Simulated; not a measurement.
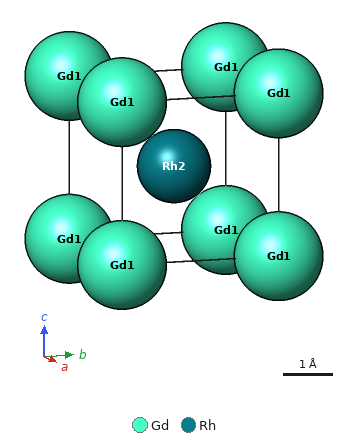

*The structure as given in the input (spheres-only view of the cell of the calculation, seen slightly off an axis; atoms are numbered from 1 in the order of the input). An atom can appear more than once, as a periodic image.*

Single-point calculation of GdRh

GdRh (Pm-3m, 2 atoms in the cell), computed with DFT PBE+U, scalar-relativistic, plane waves, PAW, Ueff = 4 eV on Gd f, spin-polarised.

Figures and captions count atoms from 1; the log counts them from 0 in places.

Input:
```yaml
crystal:
  lattice:
    - [3.4350017551, 0.0, 0.0]
    - [0.0, 3.4350017551, 0.0]
    - [0.0, 0.0, 3.4350017551]
  atoms:
    - { symbol: Gd, position: [0.0, 0.0, 0.0], spin: 7.0 }
    - { symbol: Rh, position: [0.5, 0.5, 0.5] }
basis:
  ecutwfc: 420
  ecutrho_ratio: 4
kpoints:
  mp_grid: { grid: [8, 8, 8] }
hamiltonian:
  xc: pbe
  hubbard: { sites: [{ species: Gd, l: f, u_eff: 4.0 }] }
scf:
  occupations: { method: gaussian, width: 0.05 }
  lower_state_search: "off"
output:
  forces: true
  stress: true
  eigenvalues: true
  populations: true
  hubbard: { sites: [{ species: Gd, l: f }] }
magnetization:
  spin_polarized: true
checkpoint:
  read: start.run
  write: ck
  compress: false
  write_wavefunctions: false
  write_every: 100000
```

Hardware: 4 threads of Arm Neoverse V1, 24 GiB of memory available, shared host.

Launch command:
```bash
dft run input.yaml --threads 4 --pin off --max-ram 9216MiB --backend cpu --events-out ev --progress --plain --runs-dir out
```

Output:
```
Gd: projections on atomic orbitals take those of the free atom [Kr 4d10] 4f7 5s2 5p6 5d1 6s2, of charge +0.00 (hamiltonian.pseudopotentials.projection_atoms); the dataset's partial waves leave at most 2.5e-4 of an orbital's norm unspanned inside its sphere
Rh: projections on atomic orbitals take those of the free atom [Ar 3d10] 4s2 4p6 4d8 5s1, of charge +0.00 (hamiltonian.pseudopotentials.projection_atoms); the dataset's partial waves leave at most 8.9e-6 of an orbital's norm unspanned inside its sphere
Engine: dft, aarch64-unknown-linux-gnu
Pseudopotentials: kind: paw
Pseudopotential: Gd, paw, valence charge 18, recommended cutoff 420 eV (normal), Gd.paw
Pseudopotential: Rh, paw, valence charge 17, recommended cutoff 420 eV (normal), Rh.paw
Functional definition: PBE
  parameter kappa = 0.804
  parameter beta = 0.06672455060314922
  exchange = pbe_x(kappa = kappa, mu = beta*pi^2/3)
  correlation = pbe_c(beta = beta)
Crystal: 2 atoms, lattice volume = 40.530 Å³
Basis set: ecut = 420 eV, 751 PW (Γ), exchange–correlation on 48×48×48 points (8 copies of the dense FFT grid, shifted against one another)
Bands: 26, of which v1, the nominal top of the filled ones, is band 18 counted from 1 (17 counted from 0)
Symmetry: 48 space group operations
Space group: Pm-3m (ITA 221), of the structure as read, at distance tolerance 3.4e-5 Å
Magnetic group: BNS 221.92 (UNI 1594), of the structure as read, at distance tolerance 3.4e-5 Å
k-points: 35 of 512
Non-local potential: Gd, projectors of the file, l = 0: 3, l = 1: 2, l = 2: 2, l = 3: 3
Non-local potential: Rh, projectors of the file, l = 0: 3, l = 1: 2, l = 2: 2, l = 3: 1
PAW form: soft (Blöchl's): semilocal exchange-correlation on the pseudo side does not see the compensation charge
PAW one-centre angular grid: Gd, 590 points (default); XC on 64 Gauss nodes
PAW one-centre angular grid: Rh, 590 points (default); XC on 64 Gauss nodes
Initial density: read from a saved state, or passed on in memory by an earlier SCF of this step, an earlier step, the calling program or the single point that the run made first
Stability of the state it starts from, as read at its close in the collinear treatment: not read negative (Ritz values of 1 − χ₀K, real part plus size of imaginary part, from 0.48 to 0.90, by its mixing steps under the symmetry group of the SCF that read it); its run was given moments
Starting moments: Σ|m| = 7 μB on 1 of 2 sites; this step starts from the density that it was given
Initial wavefunctions: pseudopotential atomic-orbital guess
Functional: x = pbe(κ = 0.804, μ = 0.2195149727645171), c = pbe(β = 0.06672455060314922)
iter 1 solved again at ethr=2.42e-5 eV; its pass at ethr=3.10e-3 eV (dr2=8.47e-3 eV) is discarded
SCF iter   1: F=—  HF=-15736.407175 eV  |F-HF|=—  |Δ(HF+E_count)|=         —  Δρ=1.25e-2 (↑1.25e-2 ↓8.92e-3)  dr2=8.52e-3  dr2_m=4.08e-2  M=7.410 μB ∫|m|=7.440 μB  β_m=0.30  ethr=2.42e-5  ⟨swp⟩=2.1  Hψ=10545  notcnv=0
preconditioner: auto → Kerker (q_TF=auto, 2.662 Å⁻¹)  [metal: Δε(μ)=0.043 eV  Ē_g=11.114 eV  σ=0.050 eV  W_gap=0.42  n_scr=18 (ndim 8)  ℏωp=29.2 eV  f_vac=0.000  D(μ)=0.56/eV (n_scr^D=0)]
spin=Collinear: Kerker preconditioning applied to the charge; magnetization (m = ρ↑ − ρ↓) channel mixes plain (no charge-response kernel on spin).
SCF iter   2: F=—  HF=-15736.420891 eV  |F-HF|=—  |Δ(HF+E_count)|=   1.37e-2  Δρ=8.33e-3 (↑8.33e-3 ↓6.97e-3)  dr2=1.87e-3  dr2_m=2.11e-2  M=7.402 μB ∫|m|=7.430 μB  β_m=0.63  ethr=2.42e-5  ⟨swp⟩=1.5  Hψ=1904  notcnv=0
preconditioner: auto → Resta (q_TF=auto, 2.662 Å⁻¹)  ε∞=7.9  [insulator: Δε(μ)=0.062 eV  Ē_g=11.114 eV  σ=0.050 eV  W_gap=0.61  n_scr=18 (ndim 8)  ℏωp=29.2 eV  f_vac=0.000  D(μ)=0.39/eV (n_scr^D=0)  ε∞_Penn≈7.9]
spin=Collinear: Resta preconditioning applied to the charge; magnetization (m = ρ↑ − ρ↓) channel mixes plain (no charge-response kernel on spin).
SCF iter   3: F=—  HF=-15736.438500 eV  |F-HF|=—  |Δ(HF+E_count)|=   1.76e-2  Δρ=4.20e-3 (↑4.20e-3 ↓1.59e-3)  dr2=1.26e-2  dr2_m=1.61e-3  M=7.341 μB ∫|m|=7.373 μB  β_m=0.53  ethr=5.36e-6  ⟨swp⟩=2.2  Hψ=3345  notcnv=0
SCF iter   4: F=—  HF=-15736.438073 eV  |F-HF|=—  |Δ(HF+E_count)|=   4.27e-4  Δρ=1.15e-3 (↑1.15e-3 ↓1.15e-3)  dr2=4.32e-5  dr2_m=4.78e-4  M=7.320 μB ∫|m|=7.355 μB  β_m=0.76  ethr=5.36e-6  ⟨swp⟩=2.0  Hψ=3344  notcnv=0
SCF iter   5: F=—  HF=-15736.438526 eV  |F-HF|=—  |Δ(HF+E_count)|=   4.53e-4  Δρ=5.08e-4 (↑5.08e-4 ↓4.85e-4)  dr2=8.27e-6  dr2_m=9.04e-5  M=7.287 μB ∫|m|=7.336 μB  β_m=0.88  ethr=1.23e-7  ⟨swp⟩=2.2  Hψ=3224  notcnv=0
SCF iter   6: F=—  HF=-15736.438664 eV  |F-HF|=—  |Δ(HF+E_count)|=   1.38e-4  Δρ=1.89e-4 (↑1.89e-4 ↓1.74e-4)  dr2=7.06e-6  dr2_m=9.44e-6  M=7.269 μB ∫|m|=7.338 μB  β_m=0.93  ethr=2.36e-8  ⟨swp⟩=2.9  Hψ=3530  notcnv=0
SCF iter   7: F=—  HF=-15736.438679 eV  |F-HF|=—  |Δ(HF+E_count)|=   1.48e-5  Δρ=1.32e-4 (↑9.51e-5 ↓1.32e-4)  dr2=2.44e-6  dr2_m=4.28e-6  M=7.272 μB ∫|m|=7.341 μB  β_m=0.86  ethr=2.02e-8  ⟨swp⟩=2.0  Hψ=2825  notcnv=0
SCF iter   8: F=—  HF=-15736.438682 eV  |F-HF|=—  |Δ(HF+E_count)|=   3.49e-6  Δρ=5.04e-5 (↑4.63e-5 ↓5.04e-5)  dr2=5.35e-8  dr2_m=8.56e-7  M=7.270 μB ∫|m|=7.343 μB  β_m=0.93  ethr=2.86e-10  ⟨swp⟩=5.3  Hψ=9711  notcnv=0
SCF iter   9: F=-15736.438683 eV  HF=-15736.438683 eV  |F-HF|=3.07e-8  |Δ(HF+E_count)|=   8.95e-7  Δρ=1.87e-5 (↑1.87e-5 ↓1.34e-5)  dr2=1.72e-8  dr2_m=9.34e-8  M=7.268 μB ∫|m|=7.344 μB  ethr=1.53e-10  ⟨swp⟩=5.9  Hψ=7622  notcnv=0
SCF 1 converged in 9 iterations: F = -15736.438683 eV  dr2 = 1.72e-8
  greatest PAW one-centre occupation: 1.000 electrons in one spin orbital (limit 2), on the Rh atom at site 1 (counted from 0), in its partial waves of l = 0
```

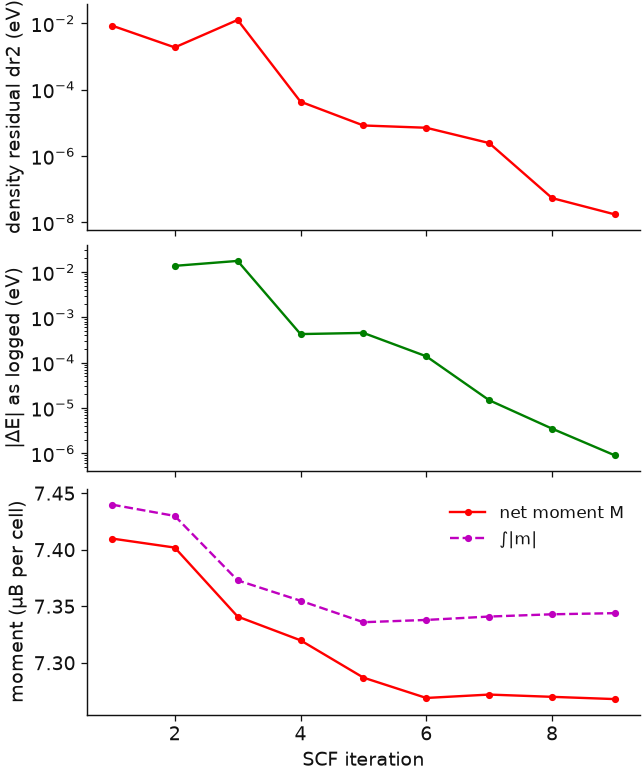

*Convergence of the self-consistent field: density residual dr2, size of the energy change and magnetic moment against the SCF iteration.*

The residual comes down, with one marked jump up, by a factor of about 7, at step 3. The net moment goes from 7.4 to 7.3 μB per cell.

```
SCF converged after 9 iterations
Magnetization: 7.2683 μB (21.1341 up, 13.8659 down)
Absolute magnetization: 7.3440 μB (∫|ρ↑−ρ↓|, with the PAW one-centre terms)
Spin contamination: 0.0213 ħ² per cell (⟨S²⟩ above its minimum at these occupations)
Per-site moments (μB) at R_I (Å): [(7.076674132228726, 1.2271044975588024), (-0.011766551479314274, 1.2271044975588024)]
Free energy (F): -15736.438683 eV
Harris-Foulkes:  -15736.438683 eV  (|F-HF|=3.07e-8)
Internal energy: -15736.435889 eV  (E = F + TS)
E sigma→0 (E₀):  -15736.437286 eV
Entropy (-TS):   -0.002794 eV (-1.397 meV/atom)
Fermi energy:    17.671849 eV
--- Per-component energies (eV) ---
  E_band       = -101.022349
  E_kinetic    = 982.490576
  E_local      = -3586.059342  (includes V_loc(G=0)·N_el)
  E_nonlocal   = 643.399862
  E_hartree    = 1391.504124
  E_xc         = -457.380748
  E_vxc        = -534.312614  (∫ρ·V_xc dr)
  E_hubbard    = 0.098905  (on-site DFT+U / exact-exchange correction)
  E_vhub       = -13.881169  (the Hubbard potential's part of the band-sum identity)
  E_paw        = -10036.270855  (= ΣΔE_a)
  E_vpaw       = -375.671620  (= ΣTr[D̂ρ^β])
  E_aug_tail   = 0.000892  (compensation charges beyond the density's cutoff)
  E_ewald      = -4674.219304
  E_smearing   = -0.002794  (= −TS)
  E_closure    = 0.000000  (closes the sum)
  Σ components = -15736.438683   (vs F -15736.438683, Δ=0.00e0)
--- Forces (eV/Å), atoms counted from 1 ---
  atom   1  Gd    -0.00000000     0.00000000     0.00000000
  atom   2  Rh     0.00000000     0.00000000     0.00000000
  max |Σ_I F_I| component: 6.15e-29 eV/Å
--- Stress (GPa, compression-positive) ---
        3.475832       0.000000       0.000000
       -0.000000       3.475832       0.000000
        0.000000       0.000000       3.475832
  P = ⅓ Tr σ = 3.4758 GPa (34.758 kbar)
--- Band table (eV; the first three rows and the last of 70) ---
  k-point 0 ↑: bands = ["-60.2671", "-28.1838", "-28.1838", "-28.1838", "-27.2958", "-4.4491", "-4.4491", "-4.4491", "11.0744", "11.0744", "11.0744", "11.1137", "11.1137", "11.1137", "11.1466", "11.6451", "13.6393", "13.6393", "15.9562", "15.9562", "15.9562", "19.5356", "19.5356", "23.5282", "23.5282", "23.5282"]
  k-point 1 ↑: bands = ["-60.2670", "-28.1931", "-28.1834", "-28.1834", "-27.2842", "-4.5485", "-4.4438", "-4.4438", "11.0544", "11.0780", "11.0780", "11.0944", "11.1170", "11.1170", "11.1370", "11.9586", "13.7841", "13.8591", "15.9503", "15.9503", "16.0218", "19.2877", "19.6383", "22.4344", "22.4344", "23.3918"]
  k-point 2 ↑: bands = ["-60.2666", "-28.2148", "-28.1823", "-28.1823", "-27.2568", "-4.7801", "-4.4308", "-4.4308", "11.0104", "11.0540", "11.0773", "11.0773", "11.1145", "11.1349", "11.1349", "12.8094", "14.1790", "14.3898", "15.9498", "15.9498", "16.1869", "18.6496", "19.6298", "20.9964", "20.9964", "23.0615"]
  k-point 34 ↓: bands = ["-60.2931", "-28.2383", "-28.2383", "-28.2383", "-24.0474", "-2.7208", "-2.7208", "-2.7208", "15.5463", "15.5463", "15.5463", "16.7730", "16.7730", "16.7730", "17.0176", "17.0176", "19.7380", "20.2991", "20.2991", "20.2991", "20.4465", "20.4465", "20.4465", "23.4493", "26.0095", "26.0095"]
Occupation matrices written to [file]
--- Löwdin populations: 2 sites ---
  site symbol       q [e]    m [muB]
     0     Gd     17.8716     7.2911
     1     Rh     17.0471    -0.0313
  spilling = 0.002323 (of n_electrons = 35.000000)
--- Occupation matrices: 1 shell (run DFT+U table (all-electron-ortho-atomic); ε = 4.41e-4) ---
  Gd0 f_4F: site group Oh (m-3m)
  Gd0 f_4F up     Tr n = 6.9949  λ = 0.999 0.999 0.999 0.999 1.000 1.000 1.000  [4× z3 0.25 (T1u 0.75) T1u(0.75) | 3× z(x2-y2) 0.33 (T2u 1.00) T2u(1.00)]
  Gd0 f_4F dn     Tr n = 0.0446  λ = 0.004 0.004 0.004 0.007 0.007 0.007 0.010  [3× z3 0.33 (T1u 1.00) T1u(1.00) | 3× z(x2-y2) 0.33 (T2u 1.00) T2u(1.00) | xyz 1.00 (A2u 1.00) A2u(1.00)]
  Tr n, λ and their labels are of the run-group-symmetrised matrices; stabiliser: 48 of 96 elements of G0×{1,Θ} (closed), max defect 3.8e-15 at τ = 9.3e-5
```

File populations.tsv:
```
# site	symbol	l	j	q_up	q_dn
# orbitals = lowdin
# n_electrons = 35.000000
# spilling = 0.002323
# projection_atom_Gd: [Kr 4d10] 4f7 5s2 5p6 5d1 6s2
# projection_atom_Rh: [Ar 3d10] 4s2 4p6 4d8 5s1
0	Gd	0_5S	-	0.975101	0.978003
0	Gd	0_6S	-	0.353401	0.301816
0	Gd	1_5P	-	2.984007	2.970169
0	Gd	2_5D	-	1.272336	0.987989
0	Gd	3_4F	-	6.996465	0.052280
1	Rh	0_4S	-	0.990082	0.989573
1	Rh	0_5S	-	0.349140	0.340224
1	Rh	1_4P	-	2.987737	2.984813
1	Rh	2_4D	-	4.180960	4.224603
```

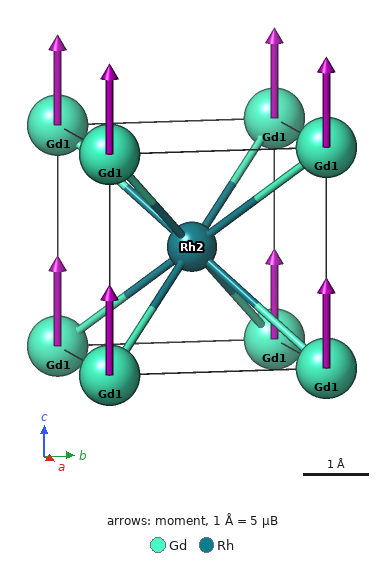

*Magnetic moments of the sites as pink arrows (ball-and-stick view of the cell of the calculation, seen slightly off an axis; atoms are numbered from 1 in the order of the input); small moments hardly show. The run is collinear, so the axis drawn is arbitrary.*

Site moments: Gd1 (7.08 μB). They are counted near the atoms and needn't add up to the moment of the cell.

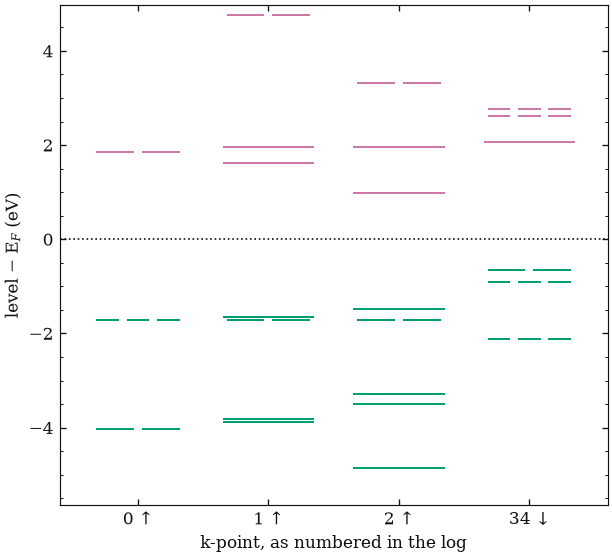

*Kohn–Sham levels near the Fermi level (dotted) at the few k-points that the log prints; levels within 0.02 eV of each other stand side by side.*

The system is metallic on the full mesh.

Key numbers:

```tsv
quantity	value
outcome	converged
space group (tolerance 0.01 Å)	Pm-3m (221)
electrons treated	35
free energy	−15736.4387 eV
Fermi energy	17.672 eV
gap on the k-point mesh	none (metallic)
net moment of the cell	7.27 μB
integrated absolute moment	7.34 μB
pressure	3.48 GPa
largest force (length of the vector)	under 0.001 eV/Å
wall time	2.7 s (CPU time 8.5 s)
peak memory	0.41 GiB
```

Notes:

DFT+U on an f shell has many self-consistent states, and spin–orbit coupling is left out here.
